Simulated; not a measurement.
# Ionisation energy of IrCl₃ bilayer

IrCl₃ bilayer between vacuum on both sides (PBEsol-D3(BJ), 12 × 12 k-points in the plane). The curve is the electrostatic potential energy of an electron, averaged over planes parallel to the surface; zero is the valence edge.

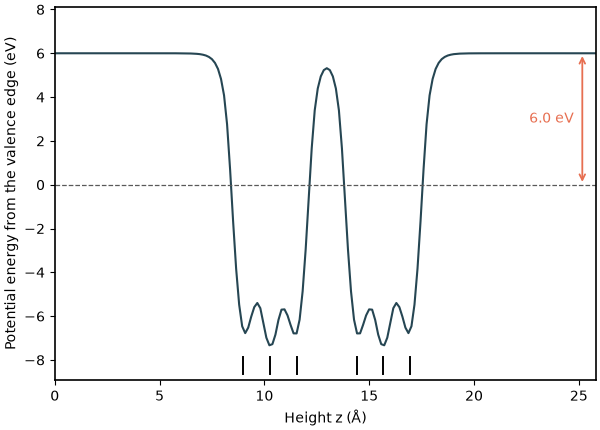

Away from the layers the potential is flat, and its height above the valence edge is the ionisation energy: 6.0 eV on both faces. The ticks at the foot mark the six atomic layers, 8.0 Å from the first to the last. Near the atoms the curve depends on how their cores are smoothed; only its flat parts count here. PBEsol puts the valence edge too high as a rule, so measured ionisation energies tend to be larger. The sheet is a model: the run doesn't tell whether it can be made.

Unless a measurement is named, the values are calculated.

Run time: 3 min on 4 threads of Arm Neoverse V1, shared host (SCF, bands and DOS, PBEsol-D3(BJ), IrCl3, 16 atoms, k-mesh 12×12×1, cutoff 420 eV).
